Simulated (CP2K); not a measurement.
# The N K edge of methanimine in the gas phase

Methanimine (CH₃N) as a free molecule: its N 1s excitations, computed by linear-response time-dependent DFT in CP2K (PBE with 45 % exact exchange, aug-cc-pVTZ basis) at a relaxed geometry; the core level is corrected by the GW2X method. Each line is drawn as a Gaussian of 0.5 eV full width. The dashed line marks the ionisation threshold.

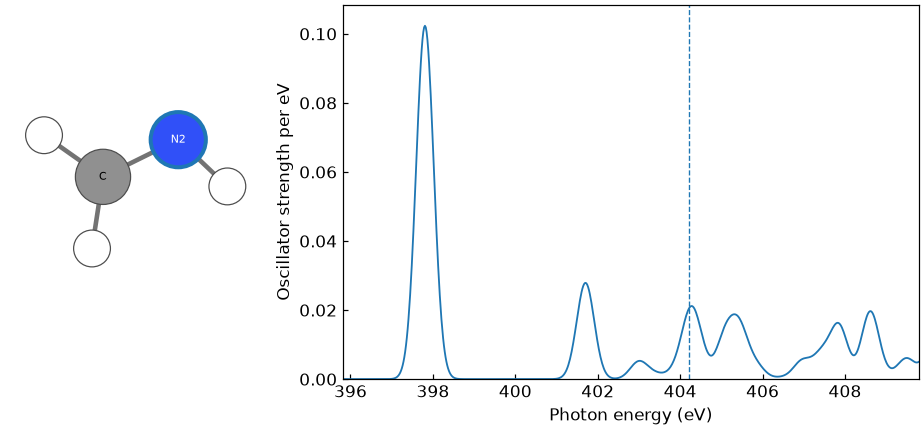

The first maximum lies at 397.8 eV, 6.4 eV below the threshold at 404.2 eV. Vibrations are left out, and the scale can be off by about 1 eV. Above the threshold the continuum is cut into single lines by the finite basis, so their positions mean little.

Measured cost: 18 s on 2 threads of Arm Neoverse V1, shared host (CP2K, core-level spectrum, PBEh(45%), all-electron, CH3N, 5 atoms, basis aug-cc-pVTZ).
